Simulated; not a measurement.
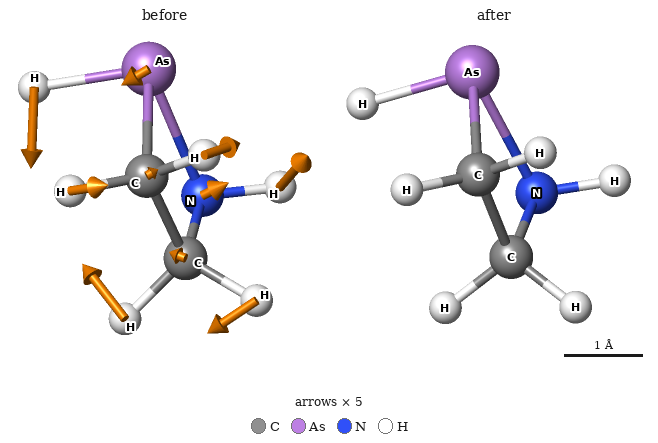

The structure of C₂H₆AsN before (left) and after (right) a relaxation, at one scale. The orange arrows give the displacements, 5 times their true length.

A ball-and-stick model, seen from a free direction.

The start comes from PBE-D4/def2-SVP.

Method: RKS PBE0-D4/def2-TZVP. Settings: force threshold 0.005 eV/Å; at most 150 steps.

Q: Describe what moved and what it gained.

A: An H atom moves most after the best rigid fit: 0.21 Å. By element the largest moves are H 0.21 Å, As 0.08 Å, N 0.08 Å, C 0.05 Å. Some distances before and after: As–C 2.019 → 1.990 Å, As–N 1.923 → 1.897 Å, As–H 1.554 → 1.533 Å, C–H 1.115 → 1.096 Å. Over 11 geometry steps the energy falls by 5.39 kJ/mol. Largest force component: 0.78 eV/Å at the start, 0.0013 eV/Å at the end.

Run time: a run of the PBE0-D4/def2-TZVP relaxation behind this (10 atoms in its input) took 37 s on 4 threads of Arm Neoverse V1. The host was shared with other jobs. The program was a development build.
